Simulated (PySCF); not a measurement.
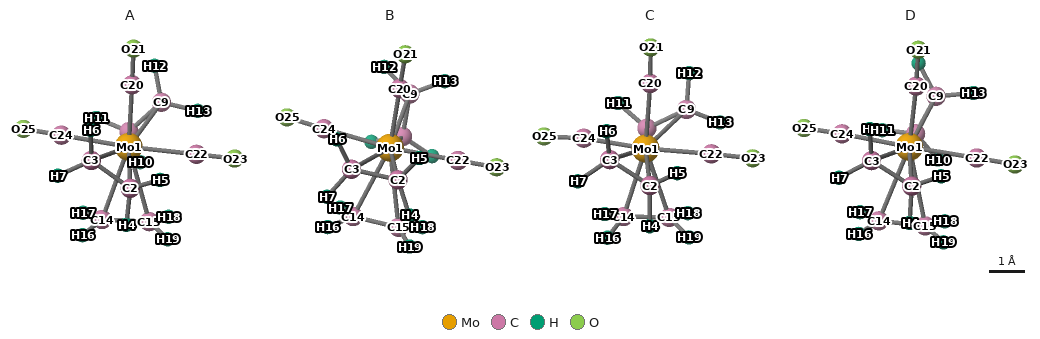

4 geometries from one relaxation of C$_{9}$H$_{12}$MoO$_{3}$, in shuffled order. The picture is a ball-and-stick view, seen from a free direction.

The start comes from GFN2-xTB. Its atoms were then displaced at random by about 0.03 Å.

All numbers below come from PySCF 2.14.0, density-fitted response routines, PBE0-D3(BJ)/def2-SVP geometry optimisation, gas phase. 

Question: Order the frames from highest to lowest energy.

Answer: C, A, D, B. They are steps 0, 16, 20, 39, at +190.3 kJ/mol, +18.4 kJ/mol, +15.1 kJ/mol relative to the last. After 39 geometry steps the energy has fallen by 190.3 kJ/mol. The atom that moves furthest after the best rigid fit is an H atom (1.37 Å). Largest moves by element: H 1.37 Å, C 0.67 Å, O 0.57 Å, Mo 0.13 Å. Among the contacts that change: C–Mo 2.221 → 2.438 Å, C–Mo 1.870 → 2.034 Å, C–Mo 2.296 → 2.437 Å, C–H 1.199 → 1.093 Å. Bond angles that change, for instance: C–C–H 113.0° → 119.7°, Mo–C–H 118.5° → 112.1°, Mo–C–H 116.9° → 110.6°.

Time and hardware: the PBE0-D3(BJ)/def2-SVP geometry optimisation behind this (25 atoms in its input) needed 18 min on 2 threads of AMD EPYC 9R45, with a peak memory of 2 GiB. The host was shared, so the time is rough.
